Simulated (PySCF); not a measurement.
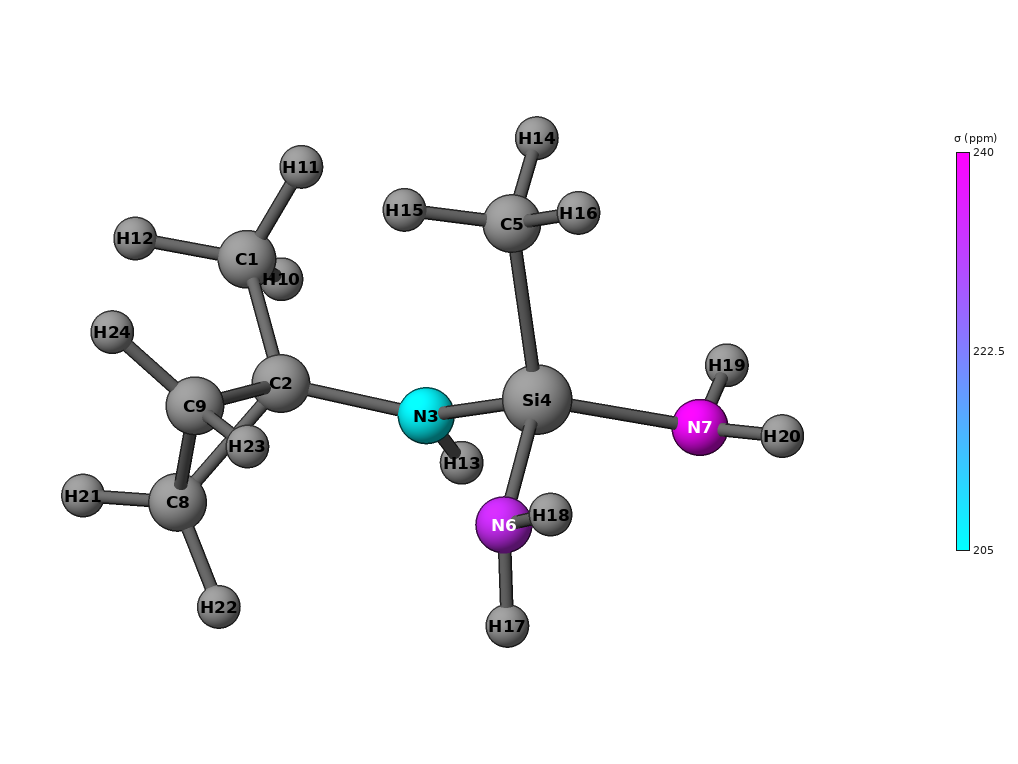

Atoms are coloured by their isotropic NMR shieldings (N only, the others grey). Computed geometry: GFN2-xTB optimisation. No frequency run is at hand to confirm it as a minimum. Method: GIAO PBE0/pcSseg-1 NMR shielding, non-relativistic, gas phase (PySCF 2.14.0).

Give the isotropic NMR shieldings of the N atoms atom by atom.

| atom | σ (ppm) |
| --- | --- |
| N3 | 205.9 |
| N6 | 233.6 |
| N7 | 238.6 |

The geometry is semi-empirical. Around Si such bond lengths and angles can be off by a tenth of an ångström or more and by several degrees, and values that hang on the shape move with them.

Cost: the PBE0/pcSseg-1 NMR shielding run behind this (24 atoms in its input) took 98 s of wall time on one thread of Arm Neoverse N1, with a peak memory of 0.98 GiB. The host was shared with other jobs.
